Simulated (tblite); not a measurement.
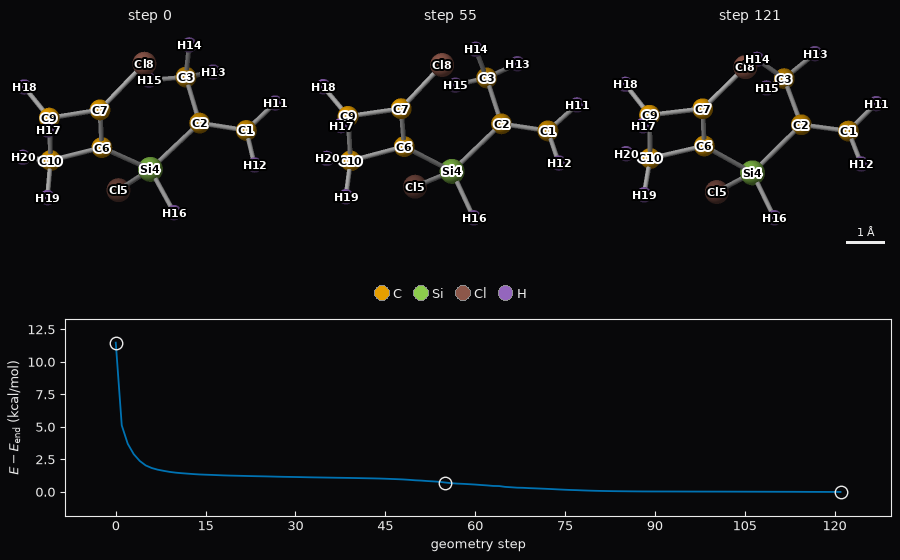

Frames of a relaxation of C₇H₁₀Cl₂Si, marked on the history of the run. A ball-and-stick model, seen at a tilt.

Level of theory: tblite, GFN2-xTB geometry optimisation, gas phase. 

### What happens along the run?

Over 121 geometry steps the energy falls by 11.5 kcal/mol. The largest move after the best rigid fit is that of H14, 0.96 Å. Largest moves by element: H 0.96 Å, Cl 0.29 Å, C 0.17 Å, Si 0.15 Å. Among the contacts that change: C7–Cl8 1.782 → 1.704 Å, C9–C10 1.484 → 1.548 Å, C2–Si4 1.841 → 1.892 Å, Si4–Cl5 2.079 → 2.033 Å. Bond angles that change, for instance: Si4–C6–C10 139.7° → 133.0°, H17–C9–H18 115.0° → 109.3°, C6–Si4–H16 106.2° → 111.5°. Among other motions, torsion angles change about C2–C3 by about 50°. From step 0 to 55: H14 moves most (0.39 Å), energy −10.8 kcal/mol. From step 55 to 121: H14 moves most (0.57 Å), energy −0.73 kcal/mol.

Cost: the GFN2-xTB geometry optimisation behind this (20 atoms in its input) took 5.5 s of wall time on one thread of Intel Xeon at 2.5 GHz, with a peak memory of 0.18 GiB. The host was shared with other jobs, which can slow a run.
